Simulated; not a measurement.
# CsSnI3 (model cell, started as cubic perovskite with Sn in the octahedra), mode at q = (-0.5, -0.5, -0.5) of 20.4i cm⁻¹, pattern of space group no. 140: energy from the parent against largest atomic shift, fitted and tested on a withheld row

System: CsSnI3 (model cell, started as cubic perovskite with Sn in the octahedra), mode at q = (-0.5, -0.5, -0.5) of 20.4i cm⁻¹, pattern of space group no. 140, 2 Cs, 2 Sn and 6 I in the cell. Cell as run: a = 8.677, b = 8.677, c = 8.677 Å, angles 90.0, 60.0, 60.0°, 10 atoms. From the study “CsSnI3 (model cell, started as cubic perovskite with Sn in the octahedra): a soft mode frozen in”.

Method: DFT PBEsol, scalar-relativistic, plane waves, PAW; PAW set soft_1. Settings shared by all rows: cutoff 420 eV, 6×6×6 k-mesh. Of the 4 patterns followed to their end from this parent, this one ends 0.609 meV/atom above the lowest, P4/mbm. Another end point lies within 1 meV/atom; how such a difference moves with mesh and cutoff was not tested. Each path keeps the symmetry of its pattern, so a lower phase may lie along a pattern not tried. Spin-orbit coupling is left out, which can matter for the heavy elements here. A phonon run warned that its eigensolver left some bands unconverged in a pass.

Computed values, one withheld:

| largest atomic shift (Å) | energy from the parent (meV/atom) |
| --- | --- |
| 0 | 0.000 |
| 0.04 | -0.055 |
| 0.08 | -0.216 |
| 0.14 | ? |
| 0.22 | -1.513 |
| 0.32 | -2.874 |
| 0.45 | -4.512 |
| 0.6 | -4.860 |

**Question.** Choose a law, fit it, and give the withheld energy from the parent (largest atomic shift = 0.14 Å).

**Law.** Measured from the parent, where it is zero, the energy is expanded in even powers of the amplitude, as for a mode whose two signs are alike. In symbols, E = c2 u² + c4 u⁴ + c6 u⁶, with energy from the parent in meV/atom.

**Fit.** Least squares on 6 rows gives c2 = -34.1535, c4 = 60.2456 and c6 = -7.98553.

| largest atomic shift (Å) | computed | fit | computed − fit |
| --- | --- | --- | --- |
| 0.04 | -0.055 | -0.0545 | -0.0005 |
| 0.08 | -0.216 | -0.2161 | 0.0001 |
| 0.22 | -1.513 | -1.5128 | -0.0002 |
| 0.32 | -2.874 | -2.8742 | 0.0002 |
| 0.45 | -4.512 | -4.5119 | -0.0001 |
| 0.6 | -4.860 | -4.8600 | 0.0000 |

The quadratic term is negative, so the parent is unstable along this mode; the fit's minimum lies at u = 0.549 Å, 5.04 meV/atom down.

**Prediction.** At largest atomic shift = 0.14 Å the law predicts -0.6463 meV/atom. The computed value is -0.647 meV/atom, within one unit of its last digit of the prediction. The row lies between fitted rows, so this is an interpolation. The miss is of the size of the rounding of the printed values.

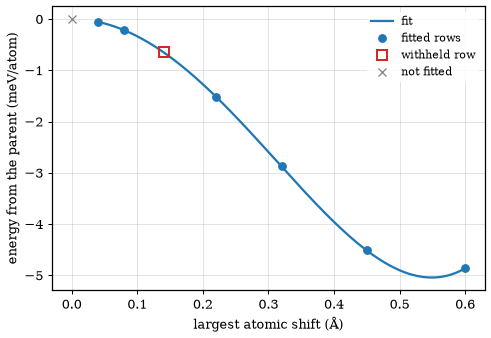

The rows, the fitted law and the withheld row.

Measured cost of this study's runs, whether or not they are used above (PBEsol, CsSnI3, cutoff 420 eV), all on 8 threads of Arm Neoverse V2, shared host:

| run | atoms | k-mesh | q-mesh | runs | wall time |
| --- | --- | --- | --- | --- | --- |
| SCF | 5 | 4×4×4 | – | 1 | 1.1 s |
| cell relaxation | 5 | 6×6×6 | – | 2 | 5.6 to 7.7 s each |
| DFPT phonons | 5 | 6×6×6 | – | 1 | 43 s |
| DFPT phonons | 5 | 6×6×6 | 2×2×2 | 1 | 3.9 min |
| SCF | 10 | 6×4×4 | – | 8 | 7.3 to 8 s each |
| cell relaxation | 10 | 6×4×4 | – | 1 | 52 s |
| cell relaxation | 10 | 4×4×6 | – | 1 | 20 s |
| DFPT phonons | 10 | 4×4×6 | – | 1 | 9.6 min |
| SCF | 10 | 6×6×6 | – | 8 | 5.8 to 15 s each |

[Hosts, paths, dates, database ids (printed as entryN), source tags and the programs' standing remarks are cut or masked in the printed files.]
